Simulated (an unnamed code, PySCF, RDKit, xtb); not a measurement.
# C4H4F+: from the formula to a structure

Task: start from the formula C4H4F+ (charge +1), draw up candidate structures, narrow them down in stages, and characterise the one that lies lowest at 298.15 K.

The funnel: GFN2-xTB relaxations, single points with a density functional, relaxations at PBE0-D3(BJ)/def2-SVP, harmonic vibrations, and a last energy at a higher level. All values are calculated.

4 further runs of the same task are left out: 4 set aside as unsound or not needed.

**1. Drawing up candidates**

A program enumerates the bonding patterns with one Lewis structure each (two rings at most, one unusual centre or charged pair), with their diastereomers. O–O, O–halogen and N–halogen bonds and N–N–N chains are not drawn. That gives 51 candidates, of which 3 could not be built in three dimensions.

c005 [CH2+]C1(F)C=C1; c009 [CH+]=CC(=C)F; c010 C=C/C=[C+]/F; c037 C=C/C=[C+]\F; c056 [CH+]=C1C[C@@H]1F; c058 F[C@@H]1C=C[CH+]1; c063 F[C@H]1[C+]2C[C@@H]21; c064 [CH2+][C@@H]1C=C1F; c105 C#C[C@H]([CH2+])F; c115 FCC1=[C+]C1; c122 C[C@@H]1[C+]=C1F; c126 [CH+]=C=CCF; c157 F[C@@]12[CH+][C@@H]1C2; c159 [C+]#CCCF; c178 [CH+]=C(F)C=C; c209 FCc1c[cH+]1; c220 [CH+]=C/C=C/F; c229 Cc1[cH+]c1F; c239 [CH+]=C=C(C)F; c243 C=C=C[CH+]F; c291 [C+]#C[C@H](C)F; c369 [CH2+]C1=C(F)C1; c372 F[C@@H]1[C+]2C[C@@H]21; c448 F[C@H]1[C@H]2[CH+][C@@H]12; c453 C[C@]1(F)[C+]=C1; c487 F[C+]1[C@H]2C[C@@H]12; c491 F/C=C1/[CH+]C1; c515 [CH2+]C#CCF; c593 [CH+]=C/C=C\F; c644 F[C@@H]1[C+]=CC1; c676 F/C=C1\[CH+]C1; c679 FC12C[C+]1C2; c727 F[C@@H]1C=[C+]C1; c738 [CH2+]CC#CF; c739 F[C@@H]1[C@H]2[CH+][C@@H]12; c754 F[CH+]C1C=C1; c764 C#CC[CH+]F; c776 [CH2+]C=C=CF; c815 FC1=C[CH+]C1; c827 C=C=C([CH2+])F; and 8 more.

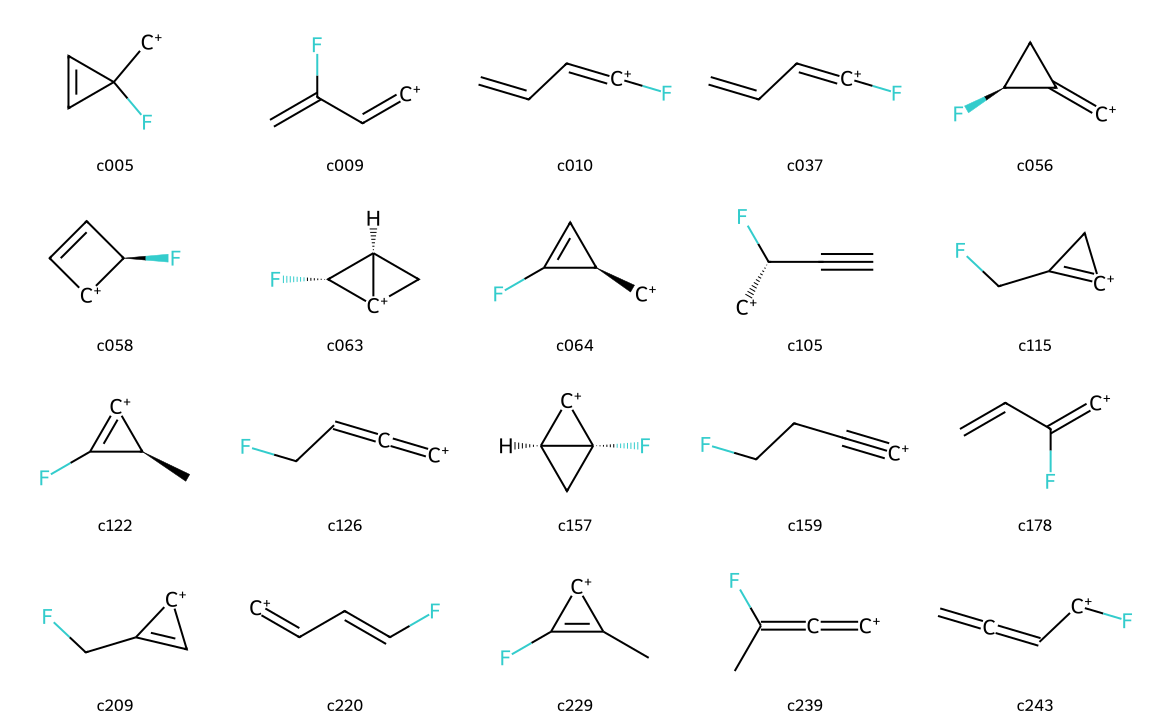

Structural formulas of the candidates (the first 20).

Candidates are built by distance geometry, with a force field where one applies, in up to four conformers (letters a to d). 3 starts with atoms placed at random are added, to find patterns that the rules miss.

**2. Search with GFN2-xTB**

All 56 starts are relaxed the same way. One of them, c727a (enumerated, embedded by distance geometry and MMFF94), in full:

Input file start.xyz:

```xyz
9
c727a
C     -0.834581    -1.276746     0.746661
C     -1.244841    -1.816702    -0.905414
C     -0.390242    -0.905477    -1.004926
C      0.276304    -0.111312    -0.168661
F     -0.140957    -2.136443     1.531541
H     -1.668369    -0.762941     1.294949
H     -2.189733    -2.170414    -1.381495
H      1.305697    -0.246466     0.034415
H     -0.039332     0.947433    -0.070591
```

The run is started by

```bash
$ xtb start.xyz --gfn 2 --opt --chrg 1
```

The log of the run (excerpt; [...] marks lines left out):

```text
* xtb version 6.7.1
[...]
          :  # basis functions                  24          :
[...]
          :  # electrons                        26          :
[...]
          :  Hamiltonian                  GFN2-xTB          :
[...]
          :  net charge                          1          :
          :  unpaired electrons                  0          :
[...]
   *** convergence criteria satisfied after 11 iterations ***
[...]
   *** GEOMETRY OPTIMIZATION CONVERGED AFTER 13 ITERATIONS ***
[...]
   *** convergence criteria satisfied after 3 iterations ***
[...]
         ::                     SUMMARY                     ::
         :::::::::::::::::::::::::::::::::::::::::::::::::::::
         :: total energy             -14.719352324325 Eh    ::
         :: gradient norm              0.000859345179 Eh/a0 ::
         :: HOMO-LUMO gap              4.960225927978 eV    ::
         ::.................................................::
         :: SCC energy               -14.929496661298 Eh    ::
         :: -> isotropic ES            0.133595199756 Eh    ::
         :: -> anisotropic ES         -0.011854102546 Eh    ::
         :: -> anisotropic XC          0.005985502419 Eh    ::
         :: -> dispersion             -0.003331084692 Eh    ::
         :: repulsion energy           0.210144336972 Eh    ::
         :: add. restraining           0.000000000000 Eh    ::
         :: total charge               1.000000000000 e     ::
         :::::::::::::::::::::::::::::::::::::::::::::::::::::
[...]
        13        2.0000           -0.6953987             -18.9228 (HOMO)
        14                         -0.5131138             -13.9625 (LUMO)
[...]
          | TOTAL ENERGY              -14.719352324325 Eh   |
          | GRADIENT NORM               0.000859345179 Eh/α |
          | HOMO-LUMO GAP               4.960225927978 eV   |
           -------------------------------------------------
[...]
```

**3. The minima found**

56 of the 56 relaxations converged; 19 ended on a minimum already found. 37 distinct structures remain, the lowest 22 here:

```
label             start                 SMILES after     spin  energy (kcal/mol)           note
c852a             drawn                  C=C=C[CH+]F  singlet                0.0  bonds changed
c243b             drawn                  C=C=C[CH+]F  singlet                0.1               
c936a             drawn                   CC#C[CH+]F  singlet                1.7  bonds changed
c064a             drawn                  Cc1[cH+]c1F  singlet                4.2  bonds changed
c453a             drawn                [CH+]=C=C(C)F  singlet                5.2  bonds changed
c815a             drawn      [F][C]1[CH][CH][CH2]1 ‡  singlet                5.2               
c239a             drawn                [CH+]=C=C(C)F  singlet                5.7               
c945a             drawn                   CC=C=[C+]F  singlet                7.9               
c487a             drawn        F[C+]1[C@H]2C[C@@H]12  singlet                8.1               
c209a             drawn                  FCc1c[cH+]1  singlet               11.2               
c058a             drawn  F[C@@H]1[C@H]2[CH+][C@@H]12  singlet               11.3  bonds changed
c593b             drawn      [CH]1[CH][CH][F][CH]1 ‡  singlet               11.3  bonds changed
c994a             drawn                  F[C+]=C1CC1  singlet               12.0               
c827a             drawn               C=C=C([CH2+])F  singlet               12.1               
c056a             drawn            [CH+]=C1C[C@@H]1F  singlet               15.4               
c115a             drawn                  [CH2+]C#CCF  singlet               16.3  bonds changed
c448a             drawn   F[C@H]1[C@H]2[CH+][C@@H]12  singlet               17.2               
c209b             drawn                  FCc1c[cH+]1  singlet               18.9               
 c646  random and drawn                  [CH+]=C=CCF  singlet               19.7               
c754a             drawn                 F[CH+]C1C=C1  singlet               21.7               
c369a             drawn              [CH2+]C1=C(F)C1  singlet               22.3               
c952a             drawn    [F][C]1[C]2[CH2][CH2]12 ‡  singlet               22.9  bonds changed
```

‡ marks the bonded skeleton alone, with all bonds drawn single: no Lewis structure was assigned that passes a check against the bond lengths.

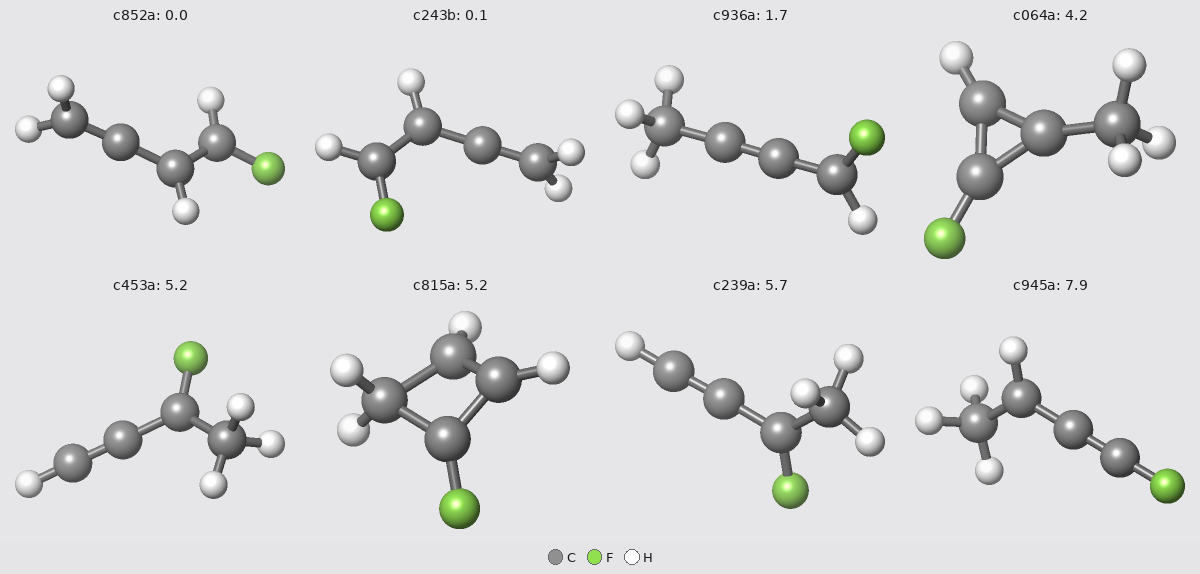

The 8 lowest minima that did not fall apart, with their GFN2-xTB energies in kcal/mol.

**4. Screening with a density functional**

A choice of the minima (the low ones first, few conformers of a pattern, up to a cap) and the lowest that fell apart get a single point at r2SCAN-D4/def2-SVP on the tight-binding geometry, and one at HF/STO-3G for comparison. The lowest singlets are also tried as triplets at the same geometry (label ending in t). Within 40 kcal/mol but not screened, among others: c448a, c209b, c646, c754a, c369a, c952a, c776a, c764a, c491a, c676a and 5 more. The first, c852a:

Input file input.yaml:

```yaml
basis:
  gaussian:
    orbitals: def2-SVP
crystal:
  periodic: [false, false, false]
  atoms:
    - {symbol: C, position_ang: [-1.729077, -2.039555, -1.006876]}
    - {symbol: C, position_ang: [-0.823909, -1.292976, -0.543170]}
    - {symbol: C, position_ang: [0.177790, -0.489364, -0.100200]}
    - {symbol: C, position_ang: [0.231845, -0.045710, 1.193121]}
    - {symbol: F, position_ang: [1.185921, 0.715409, 1.590333]}
    - {symbol: H, position_ang: [-1.683535, -3.125533, -1.001712]}
    - {symbol: H, position_ang: [-2.648439, -1.676572, -1.458045]}
    - {symbol: H, position_ang: [0.955269, -0.194032, -0.800384]}
    - {symbol: H, position_ang: [-0.496612, -0.287638, 1.965695]}
hamiltonian:
  xc: r2scan
  dispersion: d4
scf:
  lower_state_search: off
total_charge: 1
```

The run is started by

```bash
$ dft run input.yaml --threads 1 --pin off --max-ram 2610MiB --events-out events.jsonl --progress --plain --runs-dir runs
```

The log of the run (excerpt; [...] marks lines left out):

```text
Warning: RAYON_NUM_THREADS=1 ignored (pool sized by the plan → 1); use --threads N
Functional definition: r2SCAN
  name "r2SCAN"
[...]
1012 factors; their error is unknown
[...]
mean field -6910.57481533 eV, -253.9589403075 hartree, gradient 7.5e-6 eV, S^2 0.000000; 0 other end points of the search recorded, 0 dependent functions left out
reference -6910.57482272 eV, -253.9589405792 hartree; 18, 18 occupied and 72, 72 virtual orbitals, 1012 factors
Total energy: -6910.60543458 eV, -253.9600655440 hartree
Checks for a lower state left out: stability, starts, cluster_reference, orbital_swaps, neighbouring_geometries, increment
```

It took 1.6 s on 1 thread of Intel Xeon Platinum 8488C (Sapphire Rapids), shared host.

Relative energies in kcal/mol, each column from its lowest structure that stays in one piece:

```
 label                       SMILES     spin  GFN2-xTB  HF/STO-3G  r2SCAN-D4/def2-SVP
 c064a                  Cc1[cH+]c1F  singlet       4.2        0.0                 0.0
 c815a      [F][C]1[CH][CH][CH2]1 ‡  singlet       5.2        3.8                 3.3
 c852a                  C=C=C[CH+]F  singlet       0.0       20.1                 4.2
 c243b                  C=C=C[CH+]F  singlet       0.1       20.2                 5.2
 c209a                  FCc1c[cH+]1  singlet      11.2       13.6                 8.4
 c487a        F[C+]1[C@H]2C[C@@H]12  singlet       8.1       15.9                10.0
 c058a  F[C@@H]1[C@H]2[CH+][C@@H]12  singlet      11.3       22.6                10.9
 c936a                   CC#C[CH+]F  singlet       1.7       23.3                11.8
 c453a                [CH+]=C=C(C)F  singlet       5.2       21.4                14.3
 c239a                [CH+]=C=C(C)F  singlet       5.7       21.0                14.8
 c827a               C=C=C([CH2+])F  singlet      12.1       39.4                20.4
 c593b      [CH]1[CH][CH][F][CH]1 ‡  singlet      11.3        2.1                28.6
 c945a                   CC=C=[C+]F  singlet       7.9       33.5                28.7
 c115a                  [CH2+]C#CCF  singlet      16.3       47.6                31.9
 c056a            [CH+]=C1C[C@@H]1F  singlet      15.4       46.3                33.7
 c994a                  F[C+]=C1CC1  singlet      12.0       38.5                36.7
c852at                  C=C=C[CH+]F  triplet         –          –                73.4
c815at      [F][C]1[CH][CH][CH2]1 ‡  triplet         –          –                97.3
c064at                  Cc1[cH+]c1F  triplet         –          –               134.3
```

‡ marks the bonded skeleton alone, with all bonds drawn single: no Lewis structure was assigned that passes a check against the bond lengths.

Measured from c064a, GFN2-xTB misplaces c994a by 29 kcal/mol against r2SCAN-D4/def2-SVP, so minima dropped on its energies alone could hide the lowest isomer.

**5. Relaxing the best candidates**

6 candidates are relaxed at PBE0-D3(BJ)/def2-SVP (chosen among the lowest in one piece). The first, c064a:

Input file input.yaml:

```yaml
crystal:
  periodic: [false, false, false]
  atoms:
    - symbol: C
      position_ang: [-0.969394, -2.211786, -0.079693]
    - symbol: C
      position_ang: [-0.511129, -0.863252, -0.007391]
    - symbol: C
      position_ang: [0.371617, 0.147450, -0.414779]
    - symbol: C
      position_ang: [-0.589618, 0.429980, 0.516071]
    - symbol: F
      position_ang: [-1.140038, 1.264892, 1.290496]
    - symbol: H
      position_ang: [-1.411569, -2.541512, 0.862447]
    - symbol: H
      position_ang: [-0.182412, -2.886672, -0.419286]
    - symbol: H
      position_ang: [-1.772244, -2.262342, -0.827975]
    - symbol: H
      position_ang: [1.200831, 0.467952, -1.013271]
basis:
  gaussian: {orbitals: def2-SVP}
total_charge: 1
hamiltonian: {xc: {name: PBE0}, dispersion: d3bj}
scf: {lower_state_search: "off"}
relax: {f_tol: 0.003}
```

The run is started by

```bash
$ dft run input.yaml --threads 1 --pin off --max-ram 2610MiB --events-out events.jsonl --progress --plain --runs-dir runs
```

The log of the run (excerpt; [...] marks lines left out):

```text
Warning: RAYON_NUM_THREADS=1 ignored (pool sized by the plan → 1); use --threads N
[...]
Functional definition: PBE0
  name "PBE0"
[...]
1021 factors; integrals over basis functions are off by at most 2.8e-4 eV
[...]
mean field -6906.97528160 eV, -253.8266598826 hartree, gradient 2.4e-6 eV, S^2 0.000000; 0 other end points of the search recorded, 0 dependent functions left out
[...]
Atom 5 at    -1.088010    -2.634898     0.899679 Å, force     0.000058     0.000071    -0.000351 eV/Å
Atom 6 at    -0.291286    -2.829855    -0.710377 Å, force    -0.000054     0.000040     0.000058 eV/Å
Atom 7 at    -1.985346    -2.219498    -0.561104 Å, force     0.000236     0.000094     0.000082 eV/Å
Atom 8 at     1.365165     0.380607    -0.818147 Å, force    -0.000168     0.000172     0.000083 eV/Å
Dipole moment:     0.333400    -0.321987    -0.297289 e Å
Checks for a lower state left out: stability, starts, cluster_reference, orbital_swaps, neighbouring_geometries, increment
```

Wall time 59 s (1 thread of Intel Xeon Platinum 8488C (Sapphire Rapids), shared host).

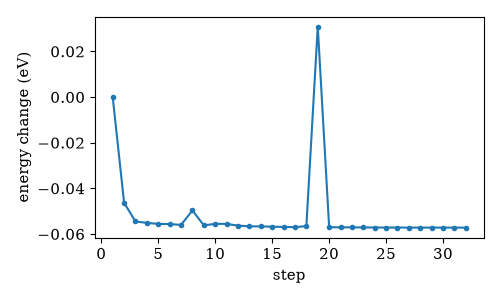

Energy along the run, all evaluated steps.

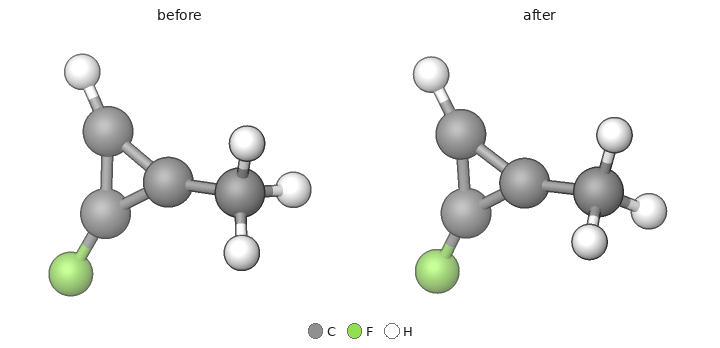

Before and after, at one scale.

After the run. Bond lengths: C1–C2 1.455 Å, C2–C3 1.389 Å, C2–C4 1.373 Å, C3–C4 1.354 Å, C4–F5 1.258 Å, C1–H6 1.103 Å, C1–H7 1.096 Å, C1–H8 1.103 Å, C3–H9 1.094 Å. Some angles: C1–C2–C3 149.1°, C1–C2–C4 152.2°, C3–C2–C4 58.7°, C2–C3–C4 60.1°, C2–C4–C3 61.2°, C2–C4–F5 149.8°, C3–C4–F5 149.0°, C2–C1–H6 108.8°, C2–C1–H7 112.0°, C2–C1–H8 108.8°.

[end of part 1 of 3]
